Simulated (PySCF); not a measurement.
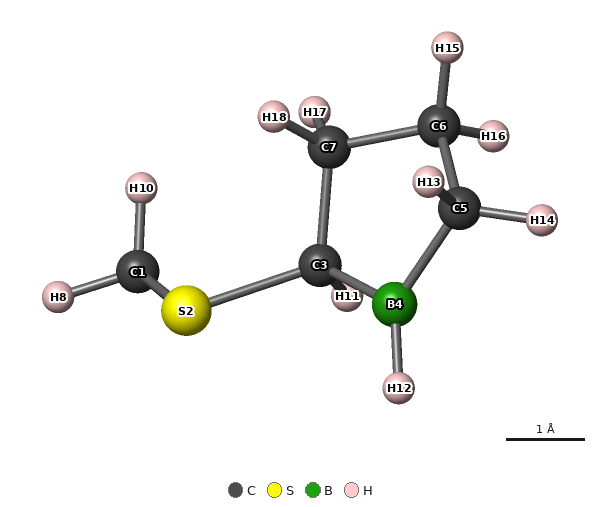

The structure (ball-and-stick view, seen at a tilt; atoms are numbered from 1 in the order of the input).

**C5H11BS: excited-state calculation**

C5H11BS, SMILES CS[C@@H]1BCCC1, computed with TDDFT PBE0/def2-SVPD, vertical, gas phase, core orbitals frozen in the response (PySCF 2.14.0).

The geometry comes from this level: GFN2-xTB.

Input:
```
{"job": {"kind": "uv", "xc": "PBE0", "basis": "def2-SVPD", "nstates": 6, "ntriplets": 2}, "charge": 0, "multiplicity": 1}
C      2.969337     0.488155     0.116623
S      1.652360     0.955853    -1.048501
C      0.320088    -0.175516    -0.490578
B     -0.929630    -0.259936    -1.455808
C     -2.198050    -0.197695    -0.533156
C     -1.664659    -0.394053     0.895855
C     -0.256181     0.202575     0.882224
H      3.838455     1.083681    -0.142369
H      3.197469    -0.568660     0.006032
H      2.659930     0.709887     1.133670
H      0.795836    -1.161649    -0.443841
H     -0.891442    -0.344245    -2.616575
H     -2.619586     0.808963    -0.622861
H     -3.013913    -0.882325    -0.763963
H     -2.295106     0.072384     1.653240
H     -1.606309    -1.462304     1.115631
H      0.348738    -0.159897     1.714335
H     -0.316096     1.291102     0.948398
```

The first line tells a small driver script what to run in PySCF; the rest is the geometry in Å.

Machine: 1 CPU thread, shared host.

Launch command:
```bash
OMP_NUM_THREADS=1 python <driver script> task.json out
```

Output:
```
coarse grid: 14960 points
cycle   1  E = -619.3880447595  dE =  5.897e-01  |g| = 3.792e-01  |ddm| = 6.065e+00
cycle   2  E = -619.3821104626  dE =  5.934e-03  |g| = 4.253e-01  |ddm| = 1.370e+00
cycle   3  E = -619.4300089798  dE = -4.790e-02  |g| = 5.330e-02  |ddm| = 6.431e-01
cycle   4  E = -619.4306341734  dE = -6.252e-04  |g| = 2.467e-02  |ddm| = 1.619e-01
cycle   5  E = -619.4307944217  dE = -1.602e-04  |g| = 6.573e-03  |ddm| = 5.050e-02
cycle   6  E = -619.4308054091  dE = -1.099e-05  |g| = 1.640e-03  |ddm| = 1.445e-02
cycle   7  E = -619.4308061544  dE = -7.453e-07  |g| = 3.241e-04  |ddm| = 4.255e-03
final grid: 138088 points
cycle   8  E = -619.4999414461  dE = -4.616e-05  |g| = 9.738e-03  |ddm| = 1.668e-01
cycle   9  E = -619.4999220238  dE =  1.942e-05  |g| = 1.296e-02  |ddm| = 3.481e-02
cycle  10  E = -619.4999663047  dE = -4.428e-05  |g| = 8.042e-04  |ddm| = 2.038e-02
cycle  11  E = -619.4999664684  dE = -1.636e-07  |g| = 2.668e-04  |ddm| = 2.057e-03
cycle  12  E = -619.4999664863  dE = -1.798e-08  |g| = 6.731e-05  |ddm| = 5.680e-04
cycle  13  E = -619.4999664876  dE = -1.258e-09  |g| = 2.189e-05  |ddm| = 1.963e-04
cycle  14  E = -619.4999664877  dE = -1.335e-10  |g| = 3.739e-06  |ddm| = 5.989e-05
```

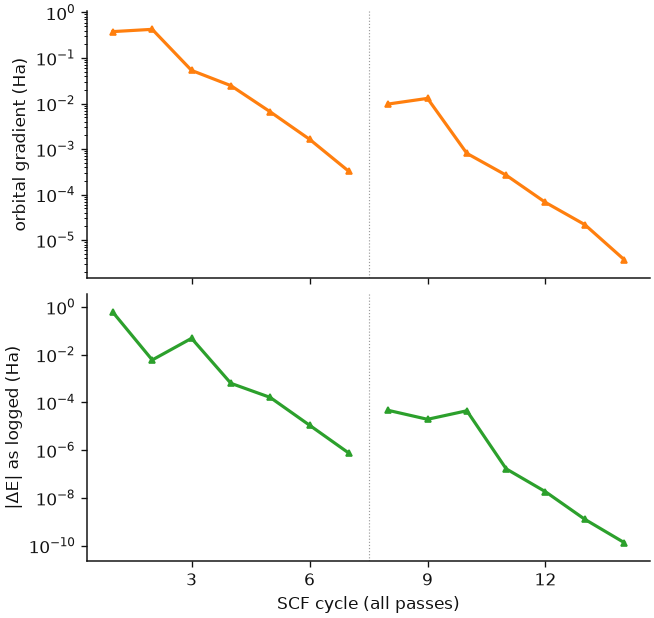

Convergence of the self-consistent field: orbital gradient and size of the energy change against the SCF cycle. The dotted line marks the change from a coarse to the final integration grid. The first 7 cycles use a coarse grid, the final grid takes over at cycle 8, and the field converges after 14 cycles in all.

```
converged SCF energy = -619.4999664877

Static polarisability (au): isotropic 92.341, principal 75.407 88.563 113.055

Singlet excitations
state   eV       nm        f      main configurations
  1   3.7741    328.5   0.00315   H->L 1.00
  2   5.3781    230.5   0.00008   H->L+2 0.71, H->L+1 0.19
  3   5.5658    222.8   0.00236   H-1->L 0.57, H-2->L 0.40
  4   5.7566    215.4   0.00896   H->L+1 0.70, H->L+2 0.25
  5   5.9525    208.3   0.01639   H-3->L 0.41, H-2->L 0.32, H-1->L 0.24
  6   6.1443    201.8   0.02342   H-3->L 0.54, H-2->L 0.25, H-1->L 0.17

Triplet excitations (Tamm-Dancoff, eV): 3.5916 4.9353
```

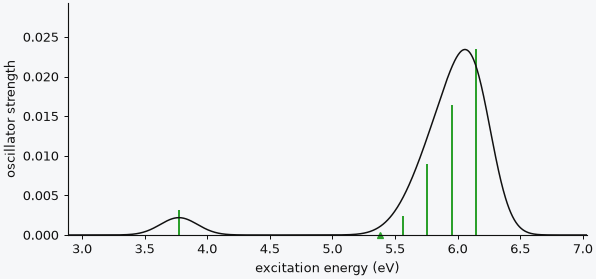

Computed excitations as sticks (degenerate states added up, dark ones marked on the axis), with a Gaussian envelope of 0.35 eV full width at half maximum, scaled to the tallest. Of the 6 states the lowest lies at 3.77 eV (f = 0.003); the strongest line is at 6.14 eV, or 202 nm (f = 0.023).

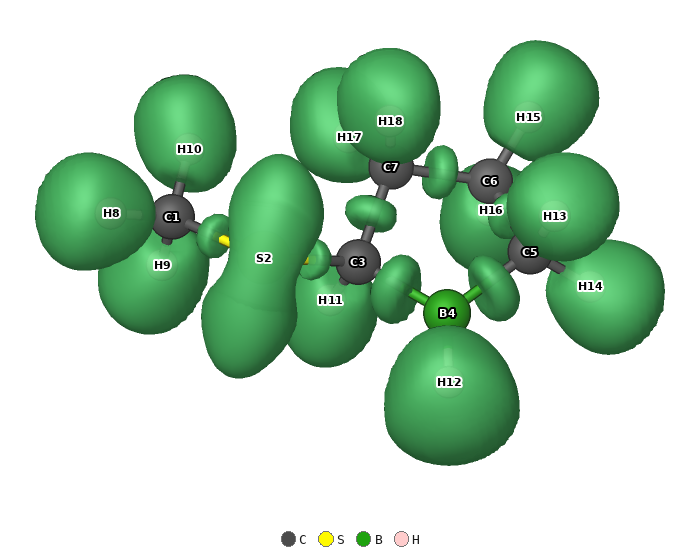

Isosurface of the ELF at 0.85 (green), seen at a tilt. Core shells and regions of very low density are left out. Values along some short contacts: C–C (1.53 Å): the ELF peaks at about 0.95 between the atoms, which marks a shared electron pair.

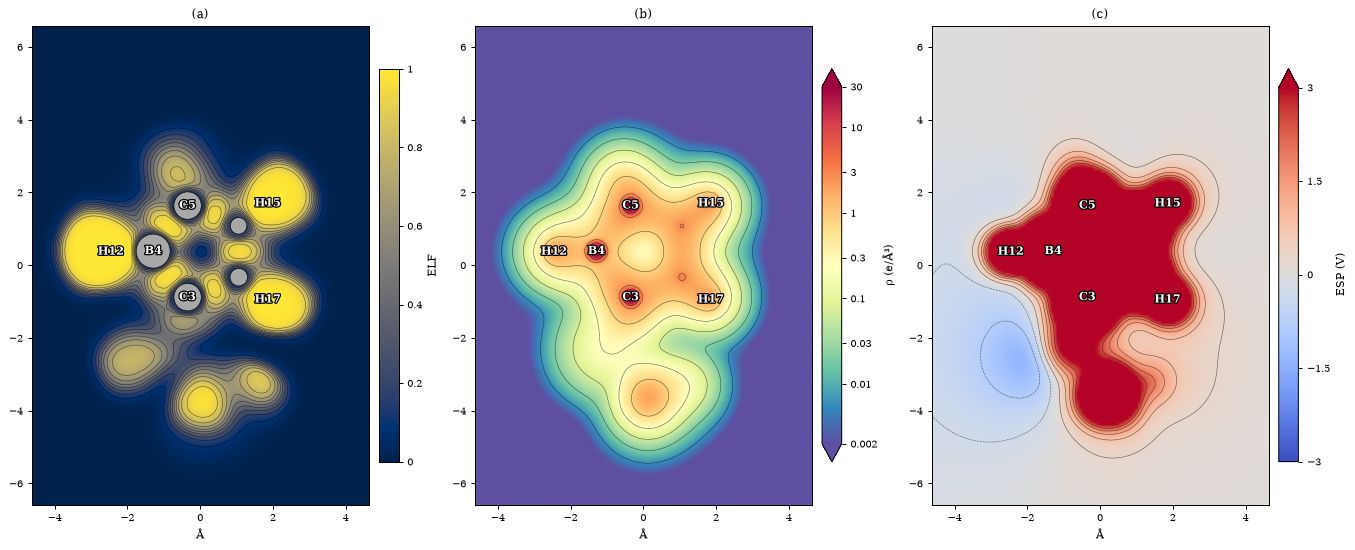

(a) ELF; (b) total electron density; (c) molecular electrostatic potential on the plane of atoms C5, B4 and H12. Grey discs, where drawn, cover atomic cores. The section cuts through C, B and H sites. C–B (1.57 Å): ρ is about 1.4 e/Å³ halfway; the ELF peaks at about 0.95 between the atoms (a covalent bond).

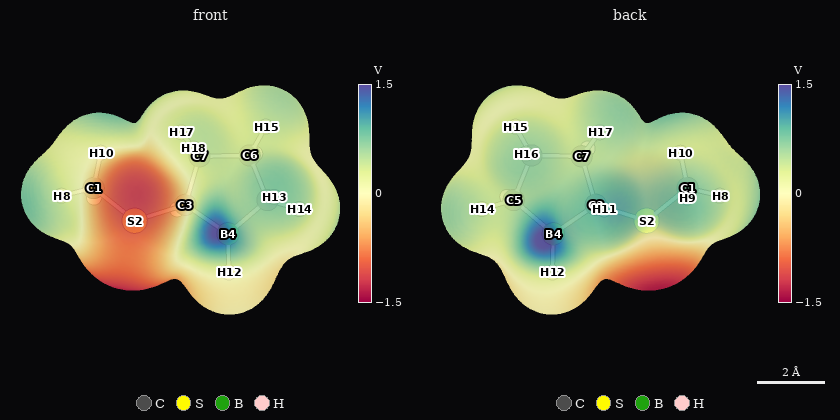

The molecular electrostatic potential painted on the density surface at 0.002 e/bohr³, seen face on and from behind; the colour scale runs from red (negative) to blue (positive).

Results in brief:

| quantity | value |
| --- | --- |
| outcome | converged |
| total energy | −619.499966 hartree |
| HOMO | −6.20 eV |
| LUMO | −1.25 eV |
| dipole moment | 2.03 D |
| mean polarisability | 92.34 a.u. |
| lowest singlet excitation | 3.77 eV |
| wall time | 1.9 min |
| peak memory | 0.97 GiB |
